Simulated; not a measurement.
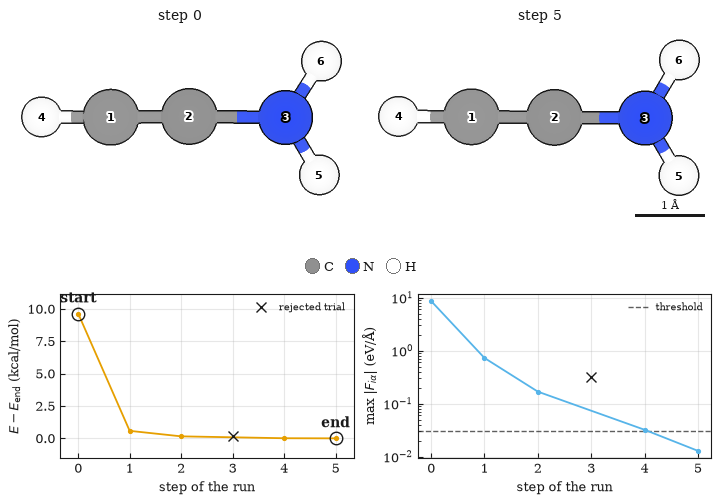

First and last geometry of a relaxation of C2H3N (coarse preliminary run), with the history of the run. Style: ball-and-stick. Shown face on.

The start comes from a force field.

Theory: RKS PBE-D4/def2-SVP.

Input
```yaml
crystal:
  periodic: [false, false, false]
  atoms:
    - {symbol: C, position_ang: [-1.182800, -0.524300, -0.709000]}
    - {symbol: C, position_ang: [-0.242300, -0.210100, -0.107700]}
    - {symbol: N, position_ang: [0.937000, 0.124200, 0.627000]}
    - {symbol: H, position_ang: [-2.038500, -0.717500, -1.267500]}
    - {symbol: H, position_ang: [1.743800, 0.432100, 0.039600]}
    - {symbol: H, position_ang: [0.824800, 0.831600, 1.371400]}
basis:
  gaussian: {orbitals: def2-SVP}
hamiltonian: {xc: pbe, dispersion: d4}
relax: {f_tol: 0.03, max_steps: 200}
```

Q: What do the curves and the structures tell?

A: It converged. After 4 accepted moves (5 points after the start) the energy has fallen by 9.65 kcal/mol. Largest force component: 8.6 eV/Å at the start, 0.013 eV/Å at the end. The line search rejected the trial step at point 3 of the run, counted from 0. The atom that moves furthest after the best rigid fit is C2 (0.084 Å). By element the largest moves are C 0.084 Å, H 0.064 Å, N 0.031 Å. Among the contacts that change: C2–N3 1.429 → 1.351 Å, C1–C2 1.160 → 1.226 Å, C1–H4 1.040 → 1.079 Å, N3–H5 1.044 → 1.025 Å. Bond angles that change, for instance: C2–C1–H4 175.0° → 179.7°, H5–N3–H6 106.7° → 111.5°.

```csv
step,"E − E(0), kcal/mol","largest force component, eV/Å",note
0,0.00,8.6450,
1,-9.07,0.7274,
2,-9.49,0.1685,
3,-9.46,0.3205,rejected
4,-9.64,0.0321,
5,-9.65,0.0129,
```

Timing: the run behind this (6 atoms in its input) took 1.9 s (wall time) on 2 threads (processor not recorded). The program was a development build.
